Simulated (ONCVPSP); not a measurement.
**An ONCV potential for Cu, from input to tests**

Task: generate the file, and judge it by its errors in other configurations, its logarithmic derivatives, its ghosts and its cutoff.

Method: ONCVPSP 4.0.1.1 (patched build), LDA (Perdew-Wang 92), scalar-relativistic.

## (1) The atom and the settings

The settings as typed:

| Property | Result |
| --- | --- |
| element | copper (Cu, Z = 29) |
| type | optimised norm-conserving Vanderbilt (ONCV) |
| frozen core | [Ne] |
| valence charge | 19 |
| reference configuration | 3s2 3p6 3d10 4p1 |
| partial waves | 3s: rc 1.10 bohr, ncon 4, nbas 8, qcut 12.8 1/bohr, 2 projectors, debl 2.2 Ha; 3p+4p: rc 1.25 bohr, ncon 3, nbas 8, qcut 9.7 1/bohr, 2 projectors; 3d: rc 0.85 bohr, ncon 4, nbas 9, qcut 16.6 1/bohr, 1 projector |
| local potential | polynomial inside 0.75 bohr (lpopt 3, dvloc0 -1 Ha) |
| core correction | Teter function, fcfact 2.25, rcfact 1.7 |

## (2) Generating the potential

The input, Cu.dat:

```
# ATOM AND REFERENCE CONFIGURATION
# atsym  z   nc   nv     iexc    psfile
  Cu 29.00    3    4  -001012      upf
#
#   n    l    f
    1    0    2.00
    2    0    2.00
    2    1    6.00
    3    0    2.00
    3    1    6.00
    3    2   10.00
    4    1    1.00
#
# PSEUDOPOTENTIAL AND OPTIMIZATION
# lmax
    2
#
#   l,   rc,      ep,       ncon, nbas, qcut
    0    1.10    0.00    4    8   12.80
    1    1.25    0.00    3    8    9.70
    2    0.85    0.00    4    9   16.60
#
# LOCAL POTENTIAL
# lloc, lpopt,  rc(5),   dvloc0
    4    3    0.75   -1.00
#
# VANDERBILT-KLEINMAN-BYLANDER PROJECTORs
# l, nproj, debl
    0    2    2.20
    1    2    1.40
    2    1    2.10
#
# MODEL CORE CHARGE
# icmod, fcfact, rcfact
    3    2.25    1.70
#
# LOG DERIVATIVE ANALYSIS
# epsh1, epsh2, depsh
   -6.00    5.00    0.04
#
# OUTPUT GRID
# rlmax, drl
    6.00    0.01
#
# TEST CONFIGURATIONS
# ncnf
    4
# nvcnf
#   n    l    f
    5
    3    0    2.00
    3    1    6.00
    3    2   10.00
    4    1    0.00
    4    0    1.00
#
    4
    3    0    2.00
    3    1    6.00
    3    2   10.00
    4    1    0.00
#
    4
    3    0    2.00
    3    1    6.00
    3    2    9.00
    4    1    0.00
#
    5
    3    0    2.00
    3    1    6.00
    3    2    9.00
    4    1    0.00
    4    0    2.00
#
```

Run with:

```sh
$ oncvpsp.x < Cu.dat > Cu.out
```

Output in Cu.out (without the consistency checks and plot data):

```text
ONCVPSP  (Optimized Norm-Conservinng Vanderbilt PSeudopotential)
scalar-relativistic version 4.0.1.1, modified

#   n    l    f        energy (Ha)
    1    0    2.00    -3.2469686E+02
    2    0    2.00    -3.9040267E+01
    2    1    6.00    -3.3749971E+01
    3    0    2.00    -4.2721285E+00
    3    1    6.00    -2.7248233E+00
    3    2   10.00    -2.7217572E-01
    4    1    1.00    -6.8078776E-02

Reference configufation results
  iterations    31
  all-electron total energy (Ha)   -1.65210714D+03

Begin loop to  construct optimized pseudo wave functions
and semi-local pseudopoentials for all angular momenta

WARNING wellstate: negative energy specified for n= 4 l=  0
WARNING scattering state with energy  0.25000000
WARNING will be used for the first projector

   Wellstate for l =  0  n =  5
     eigenvalue =   0.2500
     asymptotic potential =   0.7500
     half-point radius =  6.8964

Calculating optimized projector #   1

 for l=   0

    Fraction of norm inside rc  0.913748
    Optimizing pswf for qcut=  12.79 a_B^-1,  ecut=  81.80 Ha
    Residual kinetic energy error=  1.46D-07 Ha

    Energy error per electron        Cutoff
         Ha          eV             Ha
         0.01000     0.27211       40.46
         0.00100     0.02721       52.82
         0.00010     0.00272       62.30
         0.00001     0.00027       69.95

Calculating optimized projector #   2

 for l=   0

    Fraction of norm inside rc  0.016160
    Optimizing pswf for qcut=  12.79 a_B^-1,  ecut=  81.80 Ha
    Residual kinetic energy error=  4.89D-08 Ha

    Energy error per electron        Cutoff
         Ha          eV             Ha
         0.01000     0.27211       11.18
         0.00100     0.02721       39.82
         0.00010     0.00272       53.68
         0.00001     0.00027       64.26

Calculating optimized projector #   1

 for l=   1

    Fraction of norm inside rc  0.929618
    Optimizing pswf for qcut=   9.71 a_B^-1,  ecut=  47.11 Ha
    Residual kinetic energy error=  1.33D-05 Ha

    Energy error per electron        Cutoff
         Ha          eV             Ha
         0.01000     0.27211       30.60
         0.00100     0.02721       37.27
         0.00010     0.00272       42.51
         0.00001     0.00027       49.98

Calculating optimized projector #   2

 for l=   1

    Fraction of norm inside rc  0.011781
    Optimizing pswf for qcut=   9.71 a_B^-1,  ecut=  47.11 Ha
    Residual kinetic energy error=  8.98D-07 Ha

    Energy error per electron        Cutoff
         Ha          eV             Ha
         0.01000     0.27211       17.81
         0.00100     0.02721       27.62
         0.00010     0.00272       35.53
         0.00001     0.00027       41.67

Calculating optimized projector #   1

 for l=   2

    Fraction of norm inside rc  0.494934
    Optimizing pswf for qcut=  16.59 a_B^-1,  ecut= 137.64 Ha
    Residual kinetic energy error=  3.48D-05 Ha

    Energy error per electron        Cutoff
         Ha          eV             Ha
         0.01000     0.27211       96.64
         0.00100     0.02721      114.85
         0.00010     0.00272      129.48
         0.00001     0.00027      381.62

Construct Vanderbilt / Kleinmman-Bylander projectors

B matrix Hermiticity error, ll=   0
   1   2   -3.8389E-04

  Orthonormal projector coefficients  1.9995E+01  3.5073E+00

B matrix Hermiticity error, ll=   1
   1   2    1.5749E-04

  Orthonormal projector coefficients  5.1003E+00 -2.2251E+00

Model core correction analysis
  based on d2Exc/dn_idn_j

d2excae - all-electron derivatives

   -4.102916D-02   -3.840025D-02   -2.762769D-02   -6.205872D-04
   -3.840035D-02   -3.690887D-02   -2.715181D-02   -7.488100D-04
   -2.762795D-02   -2.715198D-02   -2.452649D-02   -3.442791D-03
   -6.205939D-04   -7.488055D-04   -3.440892D-03   -3.238604D-02

d2excps - pseudofunction derivatives with no core correction

   -4.419672D-02   -4.075578D-02   -3.152471D-02   -6.942006D-04
   -4.075593D-02   -3.902017D-02   -3.057965D-02   -7.907791D-04
   -3.152499D-02   -3.057982D-02   -2.695191D-02   -3.512223D-03
   -6.942111D-04   -7.907758D-04   -3.510325D-03   -3.238597D-02

rms 2nd derivative error    2.309882E-03

rmatch, rhocmatch    0.3479   82.6504

Teter function model core charge with specified parameters

d2excps - pseudofunction derivatives with core correction

   -3.873358D-02   -3.704900D-02   -2.851001D-02   -6.163055D-04
   -3.704901D-02   -3.616972D-02   -2.820232D-02   -7.325891D-04
   -2.851017D-02   -2.820246D-02   -2.492644D-02   -3.463285D-03
   -6.163097D-04   -7.325834D-04   -3.461385D-03   -3.238475D-02

rms 2nd derivative error    9.149187E-04

Pseudoatom total energy -196.530145

Diagnostic tests using Vanderbilt-Kleinman-Bylander pseudopotentials
  1 or more projectors used as specified by nproj input data

   l    rcore       rmatch      e in        delta e   norm test  slope test

   0   1.1036626   1.1371722  -4.2721285   0.0000060   1.0002327   1.0002271
   0   1.1036626   1.1371722   0.2500000   0.0000658   1.0004343   1.0004343

   1   1.2513936   1.2893886  -2.7248233  -0.0000546   1.0002029   1.0001934
   1   1.2513936   1.2893886  -0.0680788   0.0000027   1.0000594   1.0000574

   2   0.8533421   0.8792514  -0.2721757   0.0000179   1.0000100   1.0000071

 Testing for bound ghosts
   n   l    E NL Schr. Eq   E Basis Diag.   E Cutoff

   1   0       -4.272122       -4.272113    216.44

   2   1       -2.724878       -2.724833    194.12
   3   1       -0.068076        0.244369    194.12

   3   2       -0.272158       -0.220469    472.24

 Testing for highly-localized positive-energy ghosts
       l    <radius>/rc     E Basis Diag.   E Cutoff

Test configuration 0

   n   l     f        eae           eps        diff
   1   0  2.0000 -324.69685595
   2   0  2.0000  -39.04026702
   2   1  6.0000  -33.74997107
   3   0  2.0000   -4.27212847   -4.27212247    6.01D-06
   3   1  6.0000   -2.72482331   -2.72487791   -5.46D-05
   3   2 10.0000   -0.27217572   -0.27215779    1.79D-05
   4   1  1.0000   -0.06807878   -0.06807612    2.65D-06

    Total energies and differences
      AE_ref= -1.65210714D+03  AE_tst= -1.65210714D+03  dif=  0.00D+00
      PS_ref= -1.96530145D+02  PS_tst= -1.96530145D+02  dif= -8.53D-14
      PSP excitation error=  8.53D-14

Test configuration 1

   n   l     f        eae           eps        diff
   1   0  2.0000 -324.61996195
   2   0  2.0000  -38.96871653
   2   1  6.0000  -33.67802090
   3   0  2.0000   -4.19494765   -4.19523585   -2.88D-04
   3   1  6.0000   -2.64713068   -2.64728134   -1.51D-04
   3   2 10.0000   -0.19566612   -0.19564653    1.96D-05
   4   0  1.0000   -0.17853985   -0.17855608   -1.62D-05

    Total energies and differences
      AE_ref= -1.65210714D+03  AE_tst= -1.65226354D+03  dif= -1.56D-01
      PS_ref= -1.96530145D+02  PS_tst= -1.96686531D+02  dif= -1.56D-01
      PSP excitation error= -7.85D-06

Test configuration 2

   n   l     f        eae           eps        diff
   1   0  2.0000 -324.93950587
   2   0  2.0000  -39.27851046
   2   1  6.0000  -33.98869132
   3   0  2.0000   -4.51415194   -4.51387577    2.76D-04
   3   1  6.0000   -2.96742625   -2.96737310    5.31D-05
   3   2 10.0000   -0.51474213   -0.51471539    2.67D-05

    Total energies and differences
      AE_ref= -1.65210714D+03  AE_tst= -1.65195377D+03  dif=  1.53D-01
      PS_ref= -1.96530145D+02  PS_tst= -1.96376780D+02  dif=  1.53D-01
      PSP excitation error=  4.38D-06

Test configuration 3

   n   l     f        eae           eps        diff
   1   0  2.0000 -325.56606652
   2   0  2.0000  -39.91728589
   2   1  6.0000  -34.62600406
   3   0  2.0000   -5.13741963   -5.13802413   -6.04D-04
   3   1  6.0000   -3.58579148   -3.58605273   -2.61D-04
   3   2  9.0000   -1.10195248   -1.10206401   -1.12D-04

    Total energies and differences
      AE_ref= -1.65210714D+03  AE_tst= -1.65115671D+03  dif=  9.50D-01
      PS_ref= -1.96530145D+02  PS_tst= -1.95579630D+02  dif=  9.51D-01
      PSP excitation error= -7.87D-05

Test configuration 4

   n   l     f        eae           eps        diff
   1   0  2.0000 -324.81129017
   2   0  2.0000  -39.18129372
   2   1  6.0000  -33.88838731
   3   0  2.0000   -4.38840659   -4.38973852   -1.33D-03
   3   1  6.0000   -2.83605726   -2.83655796   -5.01D-04
   3   2  9.0000   -0.35991576   -0.35984373    7.20D-05
   4   0  2.0000   -0.22200894   -0.22205408   -4.51D-05

    Total energies and differences
      AE_ref= -1.65210714D+03  AE_tst= -1.65218958D+03  dif= -8.24D-02
      PS_ref= -1.96530145D+02  PS_tst= -1.96612690D+02  dif= -8.25D-02
      PSP excitation error=  1.06D-04
```

Run time: 5.5 s. Hardware: 1 thread of Neoverse-N1, shared host.

The projector energies used in the s channel were -4.272, 0.250 Ha; the program set a typed value aside.

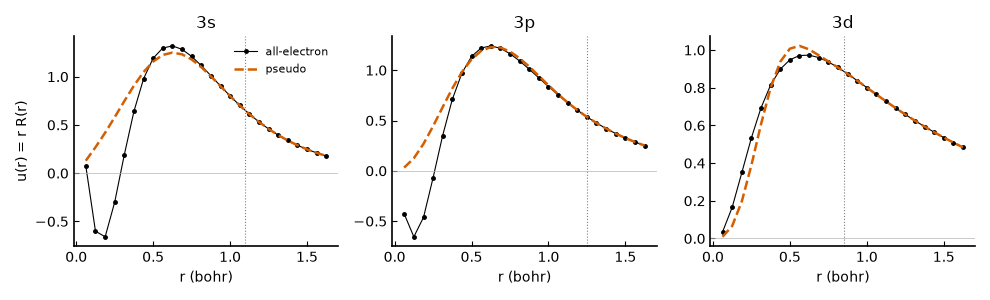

All-electron and pseudo partial waves (3s, 3p, 3d), with the matching radii dotted. The curves join 26 sampled radii, too few to resolve the innermost nodes.

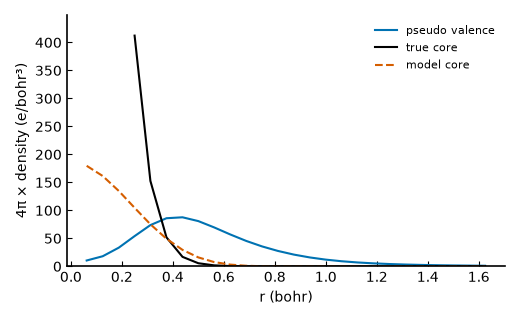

Valence density, true core and model core. The true core is left out near the nucleus, where the program caps it.

## (3) Transferability, from the output's test configurations

The tests as a table, with energies relative to 3s2 3p6 3d10 4p1.

| valence configuration | charge | ΔE all-electron (eV) | error AE − PS (meV) |
| --- | --- | --- | --- |
| 3s2 3p6 3d10 4s1 4p0 | 0 | -4.256 | -0.2 |
| 3s2 3p6 3d10 4p0 | +1 | 4.173 | +0.1 |
| 3s2 3p6 3d9 4p0 | +2 | 25.863 | -2.1 |
| 3s2 3p6 3d9 4s2 4p0 | 0 | -2.243 | +2.9 |

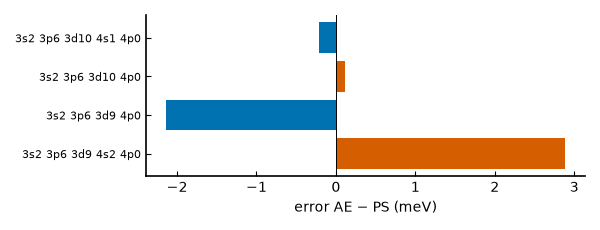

Error of the potential in each test configuration.

## (4) Scattering by logarithmic derivatives

Taken from the files of the generation run. The phase is arctan(r·R′/R) of the radial function R, unwrapped, with energies in Ha. A pole is an energy at which the radial function vanishes at the test radius. The pseudo phase is shifted by a multiple of π to meet the all-electron one at the reference energy. Levels narrower than the energy grid can be missing from the poles. The last column is the largest difference on the grid between −0.5 and +0.5 Ha.

| channel | radius (bohr) | reference (Ha) | poles AE | poles PS | window around the reference with phases within 0.05 rad (Ha) | largest difference near zero (rad) |
| --- | --- | --- | --- | --- | --- | --- |
| s | 1.12 | -4.27 | -3.09 | -3.09 | the whole range | 0.000 |
| p | 1.27 | -0.07 | -2.05 | -2.05 | the whole range | 0.000 |
| d | 0.86 | -0.27 | 3.44 | 3.57 | the whole range | 0.001 |

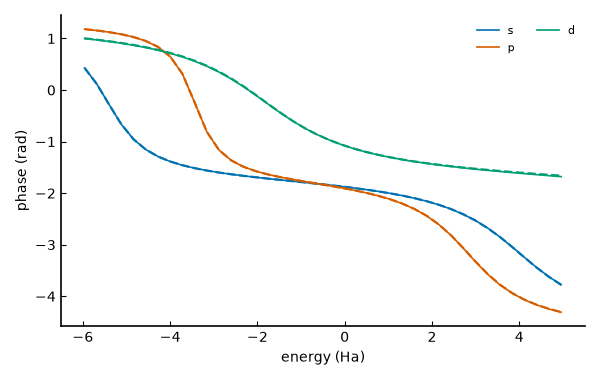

All-electron (solid) and pseudo (dashed) phases against energy.

## (5) Convergence and ghost test

From the same output: the cutoffs (Ha) at which the residual kinetic energy of the hardest occupied pseudo-wave falls to 1 and 0.1 mHa per electron are 115 Ha and 129 Ha.

The program's own ghost test: no bound ghost flagged; no localised positive-energy state flagged.

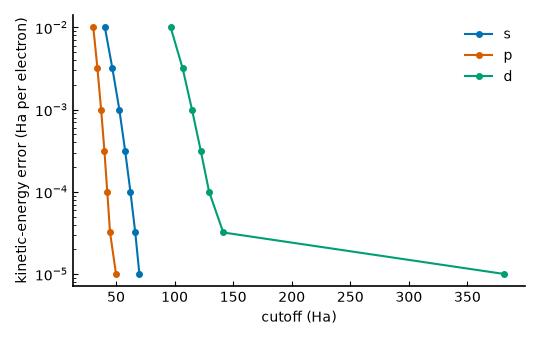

Convergence profile of the first projector's wave in each channel.

## (6) What came out

| quantity | value |
| --- | --- |
| cutoffs for 1 and 0.1 mHa per electron, occupied waves | 115 Ha and 129 Ha |
| bound ghosts | none found |
| GHOST(+) flags | none at low energy |
| largest test error (AE − PS) | +2.9 meV, for 3s2 3p6 3d9 4s2 4p0 |
| largest phase difference near zero energy, channels read | 0.001 rad |
| rms error of d²Exc/dn², without and with the model core | 2.31 and 0.91 mHa |
| projector energies reset by the program | s: -4.272, 0.250 Ha |

The worst unpolarised test, 3s2 3p6 3d9 4s2 4p0, is off by 2.9 meV on 2.2 eV; by total energies transferability rates as very good. The potential is very hard: the looser tolerance needs 115 Ha. At the looser tolerance the 3d wave is the slowest; 3s needs 53 Ha. It is free of bound ghosts as far as tested. Near zero energy the phases of the channels with partial waves agree within 0.001 rad.
